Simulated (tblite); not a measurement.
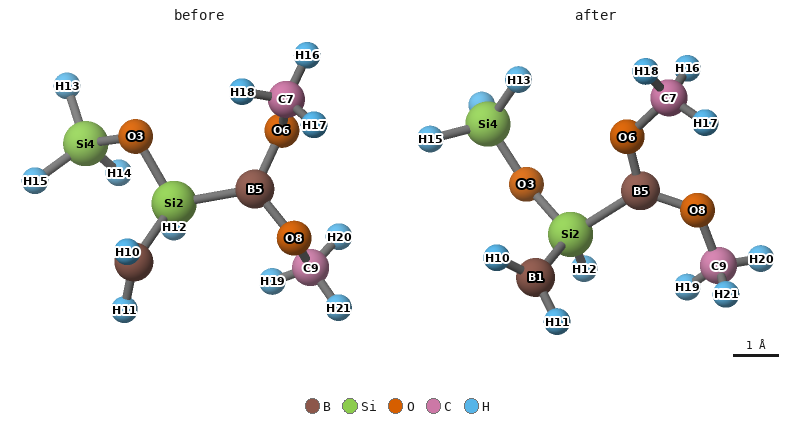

The structure of C₂H₁₂B₂O₃Si₂ before (left) and after (right) a relaxation, at one scale.

The picture is a ball-and-stick view, seen at a tilt.

Theory: GFN2-xTB geometry optimisation, gas phase (tblite). 

### Summarise the run.

H13 moves most after the best rigid fit: 1.97 Å. By element the largest moves are H 1.97 Å, O 1.59 Å, Si 0.85 Å, B 0.40 Å, C 0.37 Å. Some distances before and after: Si2–Si4 2.737 → 3.158 Å, B5–O6 1.469 → 1.349 Å, O3–Si4 1.729 → 1.611 Å, B5–O8 1.447 → 1.360 Å. Bond angles that change, for instance: Si2–O3–Si4 104.4° → 151.1°, B5–O8–C9 110.7° → 125.1°, B5–O6–C7 111.0° → 124.4°. Groups turn about O3–Si4 by about 160°, Si2–O3 by about 155°, O6–C7 by about 90°. After 181 geometry steps the energy has fallen by 246.3 kJ/mol.

Cost: the GFN2-xTB geometry optimisation behind this (21 atoms in its input) needed 1.9 s of wall time on one thread of Arm Neoverse V1, with a peak memory of 0.18 GiB. The host was shared with other jobs.
